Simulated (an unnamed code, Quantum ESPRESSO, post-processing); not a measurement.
# Thickness dependence of 2H-MoSe2, part 5 of 8

Aim: screening, gap and ionisation potential of 2H-MoSe2 against the number of layers.

Quantum ESPRESSO 7.5; plane-wave DFT, PBEsol, GBRV ultrasoft pseudopotentials; geometry by the unnamed code with PAW datasets.

So far. Step 6 (Electrostatic potential, 1 layer): The slope in the vacuum is 0.100 eV/Å for an applied 0.10 V/Å, as it should be. Step 7 (Band structure, 1 layer: no field): Along this path the valence top lies at K and the conduction bottom at K.

### Step 13. Electrostatic potential, 2 layers

Contents of n2.f1.pot.in:

```
&inputpp
  prefix = 'n2.f1'
  outdir = './out'
  filplot = 'n2.f1.pot.dat'
  plot_num = 11
/
```

The run is started by

```console
$ OMP_NUM_THREADS=1 mpirun -n 4 pp.x -in n2.f1.pot.in > n2.f1.pot.out
```

Read from the output:

```
slope of the potential above                                          : 0.1000 eV/Å
upper vacuum line continued to the top atoms, over the valence top    : 5.007 eV
slope of the potential below                                          : 0.09996 eV/Å
lower vacuum line continued to the bottom atoms, over the valence top : 5.163 eV
```

The slope in the vacuum is 0.100 eV/Å for an applied 0.10 V/Å, as it should be.

### Step 14. Band structure, 2 layers: no field

Contents of n2.f0.bands.in:

```
&control
  prefix = 'n2.f0.bands'
  outdir = './out'
  pseudo_dir = './pseudo'
  calculation = 'bands'
  tefield = .true.
  dipfield = .true.
/
&system
  ibrav = 0
  nat = 6
  ntyp = 2
  ecutwfc = 40
  ecutrho = 200
  occupations = 'smearing'
  smearing = 'fd'
  degauss = 0.004
  edir = 3
  emaxpos = 0.97
  eopreg = 0.04
  eamp = 0.0
  nbnd = 30
/
&electrons
  conv_thr = 1e-07
  mixing_beta = 0.4
  electron_maxstep = 120
  mixing_mode = 'local-TF'
/
ATOMIC_SPECIES
  Se  78.9710  se_pbesol_v1.uspp.F.UPF
  Mo  95.9500  mo_pbesol_v1.uspp.F.UPF
CELL_PARAMETERS angstrom
  3.27911517299603 0.00000000000000 0.00000000000000
  -1.63955758649802 2.83979704174957 0.00000000000000
  0.00000000000000 0.00000000000000 27.36212734710000
ATOMIC_POSITIONS crystal
  Se  0.333333333333 0.666666666667 0.322513137846
  Mo  -0.000000000000 -0.000000000000 0.383725336426
  Se  0.333333333333 0.666666666667 0.444937272683
  Se  0.000000000000 -0.000000000000 0.555062718234
  Mo  0.333333333333 0.666666666667 0.616274685888
  Se  -0.000000000000 -0.000000000000 0.677486848922
K_POINTS crystal_b
4
  0.0000000000 0.0000000000 0.0000000000 12
  0.5000000000 0.0000000000 0.0000000000 12
  0.3333333333 0.3333333333 0.0000000000 12
  0.0000000000 0.0000000000 0.0000000000 1
```

The run is started by

```console
$ cp -r out/n2.f0.save out/n2.f0.bands.save
$ cp out/n2.f0.xml out/n2.f0.bands.xml
$ OMP_NUM_THREADS=1 mpirun -n 4 pw.x -nk 4 -in n2.f0.bands.in > n2.f0.bands.out
```

The log of the run:

```text
[banner, memory and clock lines left out]
Program PWSCF v.7.5 starts

          URL

     Presently no symmetry can be used with electric field

     Atomic positions and unit cell read from directory:
     ./out/n2.f0.bands.save/

     G-vector sticks info

     bravais-lattice index     =            0
     lattice parameter (alat)  =       6.1966  a.u.
     unit-cell volume          =    1719.4535 (a.u.)^3
     number of atoms/cell      =            6
     number of atomic types    =            2
     number of electrons       =        52.00
     number of Kohn-Sham states=           30
     kinetic-energy cutoff     =      40.0000  Ry
     charge density cutoff     =     200.0000  Ry
     Exchange-correlation= SLA  PW   PSX  PSC
                           (   1   4  10   8   0   0   0)

     celldm(1)=   6.196630  celldm(2)=   0.000000  celldm(3)=   0.000000
     celldm(4)=   0.000000  celldm(5)=   0.000000  celldm(6)=   0.000000

     crystal axes: (cart. coord. in units of alat)
               a(1) = (   1.000000   0.000000   0.000000 )
               a(2) = (  -0.500000   0.866025   0.000000 )
               a(3) = (   0.000000   0.000000   8.344363 )

     reciprocal axes: (cart. coord. in units 2 pi/alat)
               b(1) = (  1.000000  0.577350 -0.000000 )
               b(2) = (  0.000000  1.154701  0.000000 )
               b(3) = (  0.000000 -0.000000  0.119841 )

     PseudoPot. # 1 for Se read from file:
     ./pseudo/se_pbesol_v1.uspp.F.UPF
     Pseudo is Ultrasoft + core correction, Zval =  6.0
     Generated by new atomic code, or converted to UPF format
     Using radial grid of  877 points,  6 beta functions with:
                l(1) =   0
                l(2) =   0
                l(3) =   1
                l(4) =   1
                l(5) =   2
                l(6) =   2
     Q(r) pseudized with  8 coefficients,  rinner =    1.300   1.300   1.300
                                                       1.300   1.300

     PseudoPot. # 2 for Mo read from file:
     ./pseudo/mo_pbesol_v1.uspp.F.UPF
     Pseudo is Ultrasoft + core correction, Zval = 14.0
     Generated by new atomic code, or converted to UPF format
     Using radial grid of  889 points,  6 beta functions with:
                l(1) =   0
                l(2) =   0
                l(3) =   1
                l(4) =   1
                l(5) =   2
                l(6) =   2
     Q(r) pseudized with  6 coefficients,  rinner =    1.000   1.000   1.000
                                                       1.000   1.000

     atomic species   valence    mass     pseudopotential
     Se                6.00    78.97100     Se( 1.00)
     Mo               14.00    95.95000     Mo( 1.00)

     No symmetry found

   Cartesian axes

     site n.     atom                  positions (alat units)
         1        Se     tau(   1) = (  -0.0000000   0.5773503   2.6911667  )
         2        Mo     tau(   2) = (   0.0000000   0.0000000   3.2019435  )
         3        Se     tau(   3) = (  -0.0000000   0.5773503   3.7127181  )
         4        Se     tau(   4) = (   0.0000000   0.0000000   4.6316448  )
         5        Mo     tau(   5) = (  -0.0000000   0.5773503   5.1424197  )
         6        Se     tau(   6) = (   0.0000000   0.0000000   5.6531962  )

     number of k points=    37  Fermi-Dirac smearing, width (Ry)=  0.0040
                       cart. coord. in units 2pi/alat
        k(    1) = (   0.0000000   0.0000000   0.0000000), wk =   0.0540541
        k(    2) = (   0.0416667   0.0240563   0.0000000), wk =   0.0540541
        k(    3) = (   0.0833333   0.0481125   0.0000000), wk =   0.0540541
        k(    4) = (   0.1250000   0.0721688   0.0000000), wk =   0.0540541
        k(    5) = (   0.1666667   0.0962250   0.0000000), wk =   0.0540541
        k(    6) = (   0.2083333   0.1202813   0.0000000), wk =   0.0540541
        k(    7) = (   0.2500000   0.1443376   0.0000000), wk =   0.0540541
        k(    8) = (   0.2916667   0.1683938   0.0000000), wk =   0.0540541
        k(    9) = (   0.3333333   0.1924501   0.0000000), wk =   0.0540541
        k(   10) = (   0.3750000   0.2165064   0.0000000), wk =   0.0540541
        k(   11) = (   0.4166667   0.2405626   0.0000000), wk =   0.0540541
        k(   12) = (   0.4583333   0.2646189   0.0000000), wk =   0.0540541
        k(   13) = (   0.5000000   0.2886751   0.0000000), wk =   0.0540541
        k(   14) = (   0.4861111   0.3127314   0.0000000), wk =   0.0540541
        k(   15) = (   0.4722222   0.3367877   0.0000000), wk =   0.0540541
        k(   16) = (   0.4583333   0.3608439   0.0000000), wk =   0.0540541
        k(   17) = (   0.4444444   0.3849002   0.0000000), wk =   0.0540541
        k(   18) = (   0.4305556   0.4089564   0.0000000), wk =   0.0540541
        k(   19) = (   0.4166667   0.4330127   0.0000000), wk =   0.0540541
        k(   20) = (   0.4027778   0.4570690   0.0000000), wk =   0.0540541
        k(   21) = (   0.3888889   0.4811252   0.0000000), wk =   0.0540541
        k(   22) = (   0.3750000   0.5051815   0.0000000), wk =   0.0540541
        k(   23) = (   0.3611111   0.5292377   0.0000000), wk =   0.0540541
        k(   24) = (   0.3472222   0.5532940   0.0000000), wk =   0.0540541
        k(   25) = (   0.3333333   0.5773503   0.0000000), wk =   0.0540541
        k(   26) = (   0.3055556   0.5292377   0.0000000), wk =   0.0540541
        k(   27) = (   0.2777778   0.4811252   0.0000000), wk =   0.0540541
        k(   28) = (   0.2500000   0.4330127   0.0000000), wk =   0.0540541
        k(   29) = (   0.2222222   0.3849002   0.0000000), wk =   0.0540541
        k(   30) = (   0.1944444   0.3367877   0.0000000), wk =   0.0540541
        k(   31) = (   0.1666667   0.2886751   0.0000000), wk =   0.0540541
        k(   32) = (   0.1388889   0.2405626   0.0000000), wk =   0.0540541
        k(   33) = (   0.1111111   0.1924501   0.0000000), wk =   0.0540541
        k(   34) = (   0.0833333   0.1443376   0.0000000), wk =   0.0540541
        k(   35) = (   0.0555556   0.0962250   0.0000000), wk =   0.0540541
        k(   36) = (   0.0277778   0.0481125   0.0000000), wk =   0.0540541
        k(   37) = (   0.0000000   0.0000000   0.0000000), wk =   0.0540541

     Dense  grid:    81821 G-vectors     FFT dimensions: (  27,  27, 240)

     Smooth grid:    58793 G-vectors     FFT dimensions: (  25,  25, 216)

     The potential is recalculated from file :
     ./out/n2.f0.bands.save/charge-density

     negative rho (up, down):  3.590E-03 0.000E+00

     Adding external electric field

     Computed dipole along edir(3) :
        Dipole                0.0000 Ry au,          0.0000 Debye
        Dipole field          0.0000 Ry au,

[...]
1.4025   1.5299   3.9770   3.9940   4.2817   4.4870

          k = 0.4722 0.3368 0.0000 (  7364 PWs)   bands (ev):

   -58.7092 -58.7091 -32.9926 -32.9925 -32.8674 -32.8673 -32.7894 -32.7893
   -10.5163 -10.4240 -10.3287 -10.2759  -3.8698  -3.6680  -3.0190  -2.8984
    -2.0528  -1.6727  -0.8288  -0.8157  -0.0858   0.1255   0.8329   0.9557
     1.4939   1.6100   3.9850   3.9997   4.2932   4.5047

          k = 0.4583 0.3608 0.0000 (  7360 PWs)   bands (ev):

   -58.7090 -58.7089 -32.9894 -32.9893 -32.8668 -32.8667 -32.7958 -32.7957
   -10.4970 -10.4069 -10.3153 -10.2646  -3.8155  -3.6165  -3.0112  -2.9134
    -2.0383  -1.6633  -0.8946  -0.8581  -0.0898   0.1515   0.5584   0.7038
     1.5567   1.6727   3.9693   4.0221   4.3209   4.5339

          k = 0.4444 0.3849 0.0000 (  7362 PWs)   bands (ev):

   -58.7087 -58.7085 -32.9850 -32.9849 -32.8661 -32.8660 -32.8044 -32.8043
   -10.4710 -10.3841 -10.2974 -10.2496  -3.7404  -3.5456  -3.0031  -2.9355
    -2.0201  -1.6523  -0.9806  -0.8915  -0.1016   0.1655   0.2556   0.4221
     1.6005   1.7210   3.9452   4.0252   4.3762   4.5746

          k = 0.4306 0.4090 0.0000 (  7372 PWs)   bands (ev):

   -58.7083 -58.7082 -32.9794 -32.9793 -32.8653 -32.8652 -32.8149 -32.8148
   -10.4394 -10.3567 -10.2758 -10.2318  -3.6454  -3.4566  -2.9973  -2.9648
    -1.9998  -1.6418  -1.0610  -0.9258  -0.1579  -0.0251   0.0684   0.2160
     1.6359   1.7617   3.9110   3.9995   4.4592   4.6266

          k = 0.4167 0.4330 0.0000 (  7352 PWs)   bands (ev):

   -58.7079 -58.7078 -32.9728 -32.9727 -32.8644 -32.8643 -32.8270 -32.8269
   -10.4035 -10.3263 -10.2516 -10.2124  -3.5322  -3.3512  -3.0006  -2.9967
    -1.9787  -1.6341  -1.1270  -0.9642  -0.4207  -0.2327  -0.1026   0.1882
     1.6711   1.8011   3.8653   3.9485   4.5478   4.6889

          k = 0.4028 0.4571 0.0000 (  7334 PWs)   bands (ev):

   -58.7075 -58.7074 -32.9652 -32.9651 -32.8635 -32.8634 -32.8402 -32.8401
   -10.3651 -10.2948 -10.2261 -10.1926  -3.4035  -3.2317  -3.0399  -3.0035
    -1.9576  -1.6330  -1.1754  -1.0334  -0.6946  -0.5441  -0.1301   0.1594
     1.7114   1.8438   3.8087   3.8793   4.5320   4.7592

          k = 0.3889 0.4811 0.0000 (  7328 PWs)   bands (ev):

   -58.7071 -58.7070 -32.9568 -32.9567 -32.8626 -32.8625 -32.8540 -32.8539
   -10.3260 -10.2643 -10.2009 -10.1739  -3.2680  -3.1017  -3.0729  -3.0180
    -1.9372  -1.6490  -1.2156  -1.2017  -0.8444  -0.8265  -0.1538   0.1162
     1.7588   1.8915   3.7438   3.7994   4.4106   4.8304

          k = 0.3750 0.5052 0.0000 (  7318 PWs)   bands (ev):

   -58.7067 -58.7066 -32.9479 -32.9478 -32.8677 -32.8676 -32.8617 -32.8616
   -10.2884 -10.2376 -10.1777 -10.1578  -3.1836  -3.0412  -3.0398  -2.9652
    -1.9212  -1.7197  -1.3986  -1.2954  -1.0150  -0.8953  -0.1713   0.0604
     1.8111   1.9430   3.6766   3.7173   4.3046   4.8650

          k = 0.3611 0.5292 0.0000 (  7318 PWs)   bands (ev):

   -58.7064 -58.7063 -32.9390 -32.9389 -32.8805 -32.8804 -32.8611 -32.8610
   -10.2549 -10.2177 -10.1584 -10.1455  -3.1948  -3.0618  -2.9023  -2.8349
    -1.9226  -1.8915  -1.4942  -1.4404  -1.0591  -0.9251  -0.1760  -0.0033
     1.8620   1.9928   3.6160   3.6431   4.2305   4.8300

          k = 0.3472 0.5533 0.0000 (  7310 PWs)   bands (ev):

   -58.7062 -58.7061 -32.9312 -32.9311 -32.8909 -32.8908 -32.8606 -32.8605
   -10.2282 -10.2080 -10.1445 -10.1383  -3.2153  -3.0797  -2.7570  -2.7297
    -2.0830  -1.9564  -1.5375  -1.5279  -1.0384  -0.9575  -0.1615  -0.0679
     1.9009   2.0313   3.5738   3.5882   4.1887   4.8025

          k = 0.3333 0.5774 0.0000 (  7332 PWs)   bands (ev):

   -58.7062 -58.7061 -32.9276 -32.9275 -32.8954 -32.8952 -32.8605 -32.8604
   -10.2114 -10.2114 -10.1377 -10.1375  -3.2238  -3.0870  -2.6861  -2.6860
    -2.1741  -1.9851  -1.5489  -1.5489  -0.9979  -0.9979  -0.1243  -0.1242
     1.9161   2.0466   3.5629   3.5629   4.1758   4.7941

          k = 0.3056 0.5292 0.0000 (  7330 PWs)   bands (ev):

   -58.7065 -58.7064 -32.9366 -32.9365 -32.8821 -32.8820 -32.8612 -32.8611
   -10.2654 -10.2216 -10.1630 -10.1464  -3.1836  -3.0481  -2.8684  -2.8089
    -1.9043  -1.8582  -1.5992  -1.4342  -1.0937  -0.9177  -0.1663   0.0131
     1.8505   1.9782   3.6088   3.6596   4.2146   4.8120

          k = 0.2778 0.4811 0.0000 (  7320 PWs)   bands (ev):

   -58.7075 -58.7074 -32.9453 -32.9452 -32.8636 -32.8635 -32.8596 -32.8595
   -10.3887 -10.3069 -10.2324 -10.1871  -3.1133  -2.9776  -2.9620  -2.9092
    -1.6880  -1.6733  -1.4695  -1.2048  -1.1723  -0.8777  -0.0582   0.2073
     1.6918   1.8073   3.6942   3.8648   4.2889   4.7128

          k = 0.2500 0.4330 0.0000 (  7322 PWs)   bands (ev):

   -58.7094 -58.7093 -32.9446 -32.9445 -32.8678 -32.8677 -32.8361 -32.8360
   -10.5810 -10.4675 -10.3456 -10.2644  -3.1337  -2.9881  -2.7554  -2.6676
    -1.7599  -1.6151  -1.3044  -1.0047  -0.9380  -0.7433   0.1724   0.4238
     1.5250   1.6181   3.6507   4.0460   4.3308   4.5011

          k = 0.2222 0.3849 0.0000 (  7348 PWs)   bands (ev):

   -58.7120 -58.7119 -32.9330 -32.9329 -32.8738 -32.8737 -32.8134 -32.8133
   -10.8301 -10.6903 -10.4929 -10.3752  -3.0677  -2.8808  -2.4154  -2.3228
    -1.8356  -1.6213  -1.3468  -0.9592  -0.4787  -0.4108   0.4550   0.6331
     1.4014   1.4684   3.4717   4.0069   4.3053   4.3443

          k = 0.1944 0.3368 0.0000 (  7356 PWs)   bands (ev):

   -58.7153 -58.7152 -32.9110 -32.9109 -32.8813 -32.8812 -32.7923 -32.7922
   -11.1143 -10.9541 -10.6608 -10.5089  -2.9687  -2.6735  -2.0721  -1.9308
    -1.8162  -1.6477  -1.3185  -0.8984  -0.0563  -0.0549   0.7389   0.8107
     1.3138   1.3595   3.3308   3.8391   4.2301   4.3159

          k = 0.1667 0.2887 0.0000 (  7354 PWs)   bands (ev):

   -58.7190 -58.7189 -32.8898 -32.8897 -32.8807 -32.8806 -32.7735 -32.7734
   -11.4094 -11.2344 -10.8352 -10.6530  -2.9727  -2.4761  -1.8708  -1.7963
    -1.5720  -1.3429  -1.0949  -0.7566   0.2523   0.2688   0.9377   0.9902
     1.2442   1.2777   3.3416   3.8092   4.1784   4.2112

          k = 0.1389 0.2406 0.0000 (  7346 PWs)   bands (ev):

   -58.7229 -58.7228 -32.8988 -32.8987 -32.8451 -32.8449 -32.7573 -32.7572
   -11.6933 -11.5082 -11.0033 -10.7952  -3.1306  -2.4988  -1.5925  -1.5789
    -1.3614  -0.9082  -0.6440  -0.4772   0.3944   0.4007   1.0017   1.1726
     1.2550   1.3223   3.5062   3.9130   4.1445   4.2360

          k = 0.1111 0.1925 0.0000 (  7339 PWs)   bands (ev):

   -58.7267 -58.7266 -32.9075 -32.9074 -32.8078 -32.8077 -32.7440 -32.7439
   -11.9479 -11.7562 -11.1544 -10.9251  -3.3580  -2.6899  -1.2163  -1.2160
    -1.1432  -0.5523  -0.1401  -0.0596   0.3140   0.3295   1.0081   1.2579
     1.3603   1.5755   3.7857   4.0723   4.1685   4.4181

          k = 0.0833 0.1443 0.0000 (  7329 PWs)   bands (ev):

   -58.7300 -58.7299 -32.9152 -32.9151 -32.7732 -32.7731 -32.7336 -32.7335
   -12.1594 -11.9635 -11.2800 -11.0343  -3.5820  -2.9039  -0.9733  -0.8093
    -0.7820  -0.2198   0.1525   0.1703   0.3111   0.3587   0.9825   1.2695
     1.4476   1.8720   4.1665   4.2950   4.3127   4.5962

          k = 0.0556 0.0962 0.0000 (  7355 PWs)   bands (ev):

   -58.7327 -58.7326 -32.9212 -32.9211 -32.7451 -32.7450 -32.7263 -32.7261
   -12.3174 -12.1192 -11.3739 -11.1165  -3.7630  -3.0822  -0.7795  -0.4513
    -0.4340   0.0129   0.0256   0.1203   0.6329   0.6706   0.9472   1.1967
     1.4786   2.1026   4.5602   4.5731   4.6153   4.7322

          k = 0.0278 0.0481 0.0000 (  7393 PWs)   bands (ev):

   -58.7343 -58.7342 -32.9251 -32.9250 -32.7267 -32.7266 -32.7218 -32.7217
   -12.4149 -12.2156 -11.4318 -11.1675  -3.8793  -3.1981  -0.6389  -0.2036
    -0.1914  -0.0817  -0.0706   0.4515   0.8190   0.8514   0.9194   1.0410
     1.4762   2.2275   4.7935   4.8226   4.9197   4.9737

          k = 0.0000 0.0000 0.0000 (  7377 PWs)   bands (ev):

   -58.7349 -58.7348 -32.9264 -32.9263 -32.7204 -32.7204 -32.7203 -32.7203
   -12.4479 -12.2482 -11.4514 -11.1848  -3.9193  -3.2381  -0.5867  -0.1146
    -0.1146  -0.1040  -0.1040   0.6763   0.8781   0.8781   0.9091   0.9091
     1.4709   2.2632   4.8849   4.8849   4.9424   4.9424

     XML data file, pseudopotentials, collected wavefunctions

```

Read from the output:

```
dipole along the normal              : 0 e·Å
valence top, on the run's zero       : 2.263 eV
conduction bottom, on the run's zero : 3.331 eV
gap by band count                    : 1.068 eV
```

Band numbers count within the set of bands kept for display. The electronic bands at the labelled points (eV, zero at the highest filled level of the SCF mesh; v1 is the highest filled band, c1 the lowest empty one):

```
point     v4     v3     v2     v1    c1    c2    c3    c4
    Γ  -1.35  -1.35  -0.79   0.00  2.62  2.62  2.68  2.68
    M  -1.06  -1.00  -0.95  -0.79  1.70  1.73  2.02  2.22
    K  -2.39  -2.39  -0.35  -0.22  1.30  1.30  1.91  2.53
    Γ  -1.35  -1.35  -0.79   0.00  2.62  2.62  2.68  2.68
```

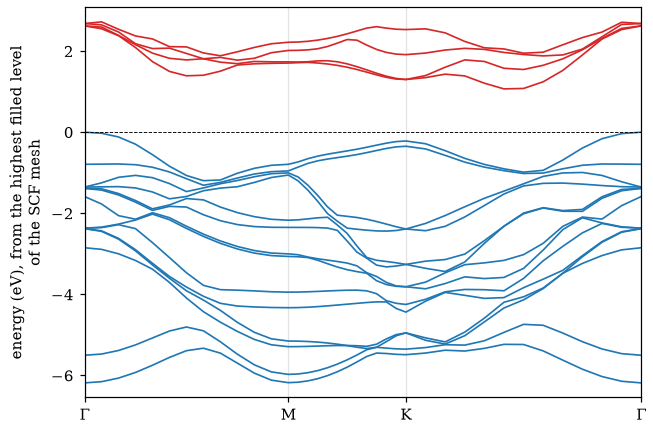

Electronic bands along the path; lines of filled and empty bands in two colours.

Along this path the valence top lies at Γ and the conduction bottom between K and Γ.

### Step 15. Polarisability from the dipole between 0 and 0.1 V/A, 2 layers

Numbers from this step:

* polarisability a cell: 8.350 Å³
* sheet polarisability 4πα/A: 11.27 Å

The change of the potential energy, second field less first by z:

```
z (Å)  change of the potential energy, second field less first (eV)
    0                                                        -0.402
    2                                                        -0.604
    4                                                        -0.404
    6                                                        -0.205
    8                                                       -0.0542
   10                                                       -0.0378
   12                                                       -0.0311
   14                                                        0.0106
   16                                                        0.0325
   18                                                        0.0389
   20                                                        0.0858
   22                                                         0.269
   24                                                         0.469
   26                                                         0.669
```

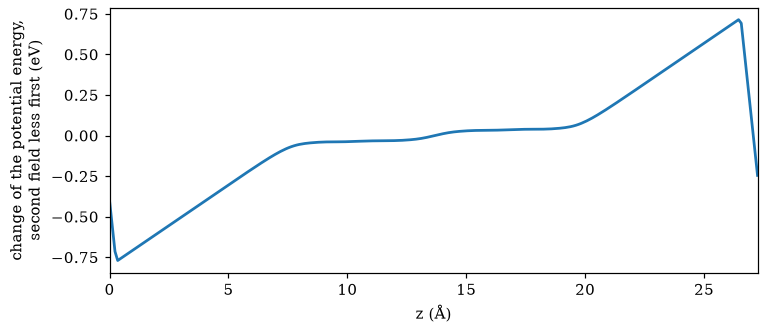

Change of the potential energy, second field less first against z.

(Part 5 of 8 ends here.)

[Logs are printed without paths, hosts, clocks, repeated set-up lines and the standing remarks that a program may print on its own settings, such as how far it seeks lower states.]

[Hosts, paths, dates, database ids (printed as entryN), source tags and the programs' standing remarks are cut or masked in the printed files.]

[Maps of the electrostatic potential energy from the unnamed code leave out the sawtooth potential of an applied field or a dipole correction, so their vacuum need not be flat; planar profiles and work functions include it.]
